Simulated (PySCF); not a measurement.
## Electronic structure of C5H8CuIN2 (Cu(IMe)I) in real space

```xyz
17

Cu    0.1401   -0.1319   -2.3562
C     0.0285   -0.0376   -0.4579
N     0.6650    0.8338    0.3610
C     1.5738    1.8552   -0.1090
C     0.3300    0.6202    1.6801
C    -0.5446   -0.4204    1.6907
N    -0.7116   -0.8040    0.3780
C    -1.5619   -1.8850   -0.0669
H     1.1977    2.8567    0.1458
H     2.5721    1.7171    0.3302
H     1.6462    1.7651   -1.2006
H     0.7333    1.2167    2.4943
H    -1.0525   -0.9112    2.5166
H    -1.4828   -1.9480   -1.1598
H    -1.2376   -2.8390    0.3734
H    -2.6092   -1.6931    0.2081
I     0.2851   -0.1951   -4.7676
```

Geometry: PBE0-D3(BJ)/def2-SVP; core potentials replace the inner electrons of I.

Computed with wB97X-D/def2-SVPD, SCF density, gas phase, scalar-relativistic core potentials on the heavy atoms in PySCF.

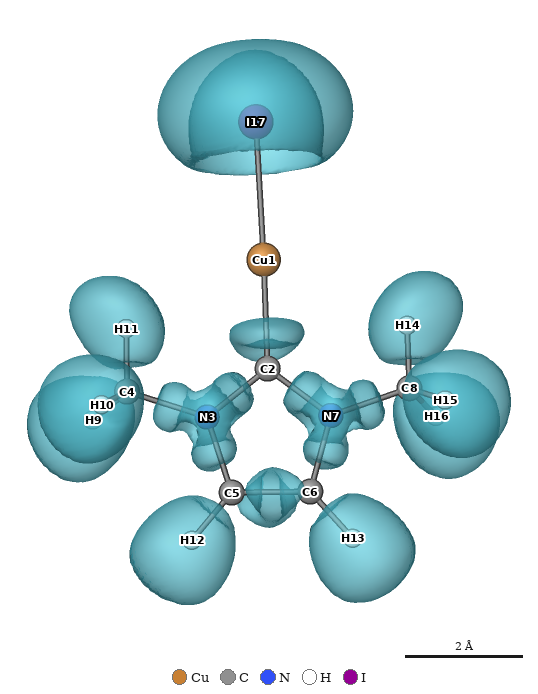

Figure 1. Isosurface of the electron localisation function at 0.75 (cyan), seen at a tilt. Only the valence region is drawn (cores and ρ < 0.01 e/Å³ removed).

Q: Describe the localisation domains.

A: At this value the surface marks out one region between bonded C–C atoms (shared pairs), eight regions around hydrogen nuclei, one lobe of the valence shell of C pointing towards Cu (polar bonds), two regions on N in which the atom's valence shell and bonds are merged and one ring or bowl of non-bonding electrons around I.


C–N (1.35 Å): the ELF peaks at about 0.90 between the atoms, as expected for a covalent bond. C–C (1.36 Å): the ELF peaks at about 0.95 between the atoms: localised, covalent bonding.

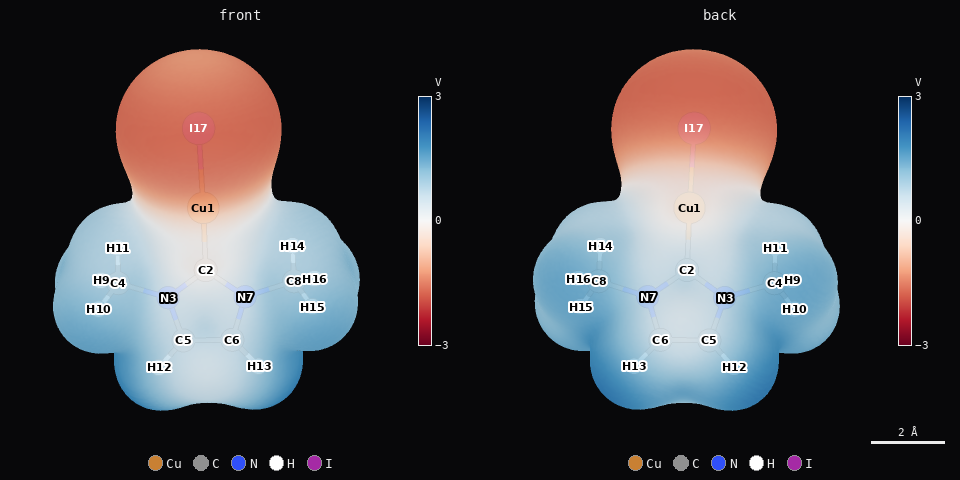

Figure 2. The electrostatic potential painted on the density surface at 0.002 e/bohr³, seen from the front and from behind; red is negative and blue positive.

Q: Which sites attract a positive test charge, and which a negative one?

A: A positive charge is drawn to the negative regions and a negative charge to the positive ones. The most negative region (about −1.7 V) lies over I17, the most positive (about +2.0 V) over H12 and H13.

Q: How polar is the molecule by this calculation?

A: Its dipole moment is 11.10 D.

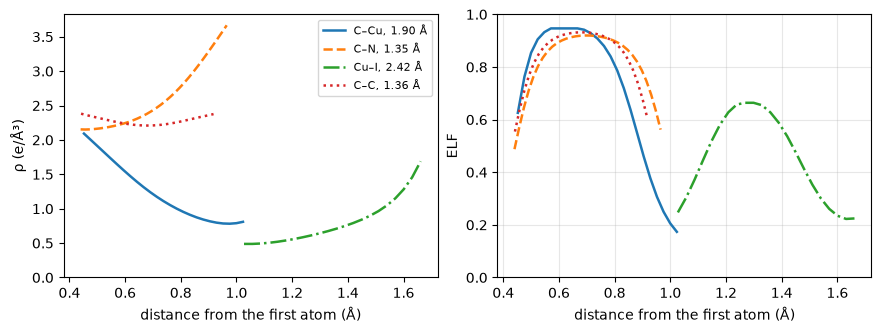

Figure 3. Electron density and electron localisation function along straight lines between neighbouring atoms. The curves leave out the atomic cores.

Q: What can be read from the curves?

A: C–Cu (1.90 Å): ρ at the midpoint is about 0.79 e/Å³; the ELF peaks at about 0.95 in the valence shell of C, 0.6 Å from its nucleus, and is about 0.30 at the midpoint.
C–N (1.35 Å): ρ at the midpoint is about 2.4 e/Å³; the ELF peaks at about 0.90 between the atoms: a covalent bond.
Cu–I (2.42 Å): the density is about 0.56 e/Å³ at the midpoint; the ELF peaks at about 0.65 in the valence shell of I, 1.1 Å from its nucleus, and is about 0.65 at the midpoint.
C–C (1.36 Å): the density is about 2.2 e/Å³ at the midpoint; the ELF peaks at about 0.95 between the atoms, as expected for a covalent bond.

Cost: the TDDFT wB97X-D/def2-SVPD run behind this (17 atoms in its input) took 3.2 min on one thread of Arm Neoverse V2, with a peak memory of 1.6 GiB. The host was shared with other jobs, which can slow a run.
